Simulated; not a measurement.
The uranium ion U¹⁶⁺; electrons: [Xe] 4f14 5d6 6s2 (high spin). Method: scalar-relativistic Kohn-Sham, PBE, spin-polarised, spherical densities, point nucleus; computed with the in-house radial solver.

```
Z 92
configuration [Xe] 4f14 5d6 6s2 6p0 7s0
relativity scalar-relativistic
functional pbe,pbe
spin polarised
nucleus point
c 137.035999084
```

Wanted: the radial spin density.

The curve integrates to 4 unpaired electrons, held by 5d (+4). Its largest value, 7.07 electrons/bohr, lies near r = 0.77 bohr. Regions of the opposite sign are negligible.

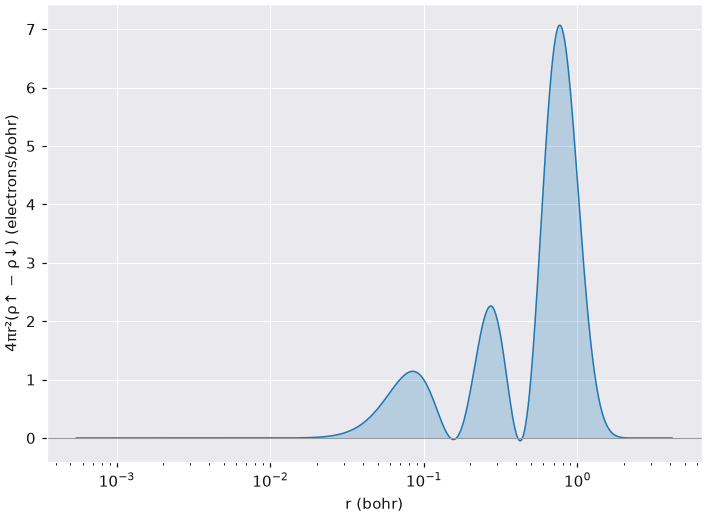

Timing: the run behind this took 0.3 s (wall time) on one thread (processor not recorded).
